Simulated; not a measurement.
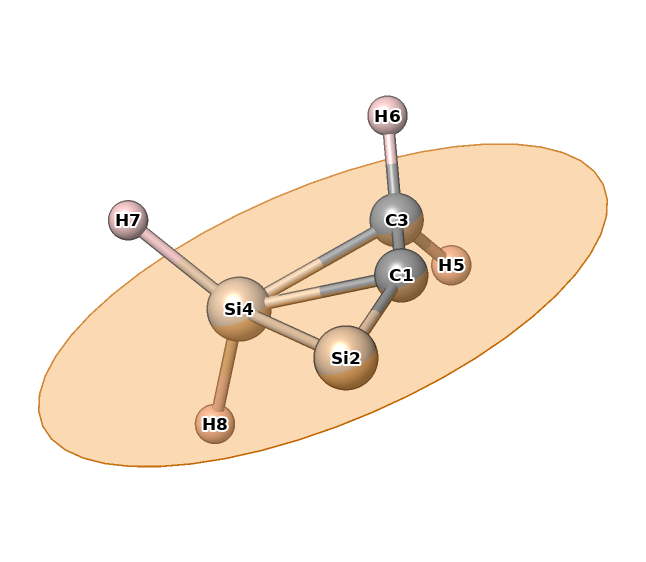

A disc through the centre of mass is drawn in. Atoms fade into the background with distance from the viewer. The computed structure is the end point of a PBE0-D4/def2-TZVP optimisation. No frequency run is at hand to confirm it as a minimum.

### Is the plane of the disc a mirror plane of the structure?

Yes. The reflection leaves C1, Si2, C3, Si4 in place and moves H5 ↔ H6; H7 ↔ H8. The point group is Cs.

Time and hardware: the PBE0-D4/def2-TZVP run behind this (8 atoms in its input) took 30 s of wall time on 2 threads of Arm Neoverse V1. The host was shared, and the program was a development build.
